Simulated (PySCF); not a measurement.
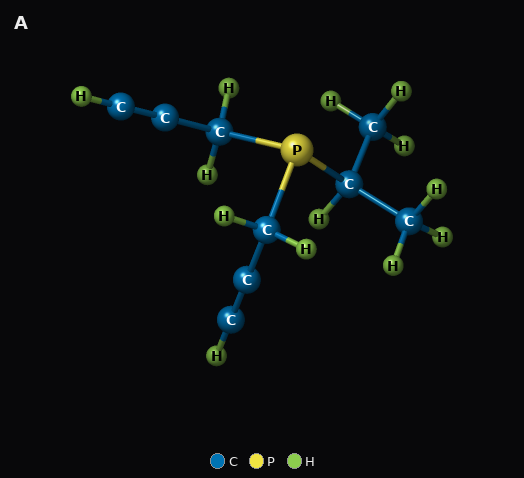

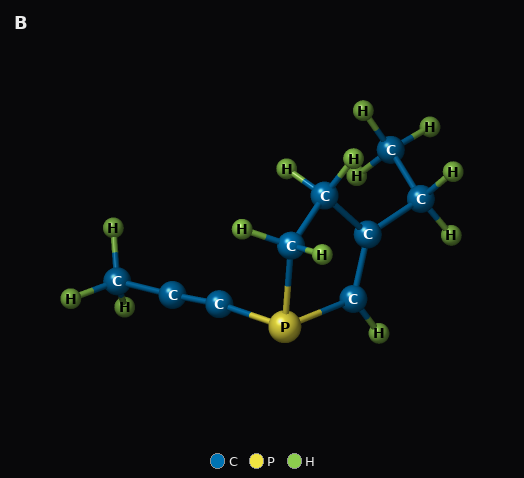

2 stationary structures of one formula. Geometries: GFN2-xTB. Electronic energies: PBE0/pcSseg-1 (PySCF 2.14.0), without zero-point energy. No frequency run is at hand to confirm each as a minimum. Each is one conformer, not always the lowest.

How are they related?

They are constitutional isomers of C9H13P: A `C#CCP(CC#C)C(C)C`, B `CC#CP1C=C(CC)CC1`.

Rank them by energy, lowest first.

B is lowest; A lies 46.4 kcal/mol above it.

The geometry is semi-empirical. Around P such bond lengths and angles can be off by a tenth of an ångström or more and by several degrees, and values that hang on the shape move with them.

Of two timed runs behind this (PBE0/pcSseg-1 NMR shielding; inputs of 23 atoms), the shorter took 2.3 min of wall time and the longer 3.5 min, on one thread (processor not recorded).
